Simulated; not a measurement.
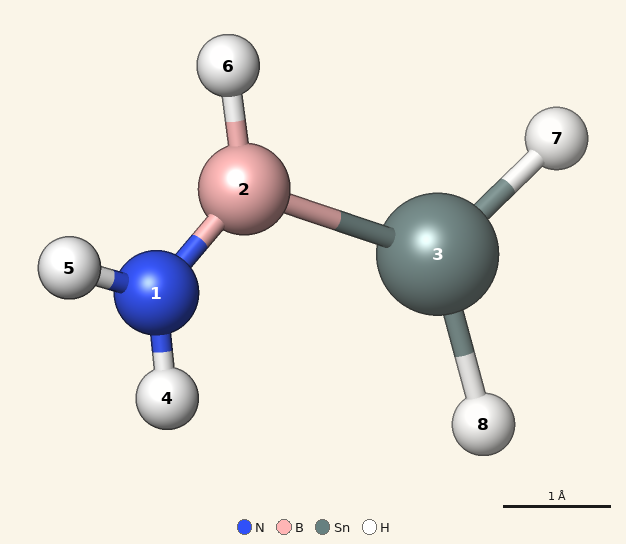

The atoms are numbered. State: charge +1, singlet. The computed structure is the end point of a PBE0-D4/def2-TZVP optimisation. No frequency run is at hand to confirm it as a minimum.

What are the angles B2–N1–H4, B2–N1–H5, H4–N1–H5, N1–B2–Sn3, N1–B2–H6, Sn3–B2–H6, B2–Sn3–H7, B2–Sn3–H8, H7–Sn3–H8?

| angle | degrees |
| --- | --- |
| B2–N1–H4 | 126.9 |
| B2–N1–H5 | 120.7 |
| H4–N1–H5 | 112.5 |
| N1–B2–Sn3 | 118.4 |
| N1–B2–H6 | 125.0 |
| Sn3–B2–H6 | 116.5 |
| B2–Sn3–H7 | 124.3 |
| B2–Sn3–H8 | 125.2 |
| H7–Sn3–H8 | 110.5 |

Run time: the PBE0-D4/def2-TZVP relaxation behind this (8 atoms in its input) took 55 s on 2 threads of Arm Neoverse V2. The host was shared, and the program was a development build.
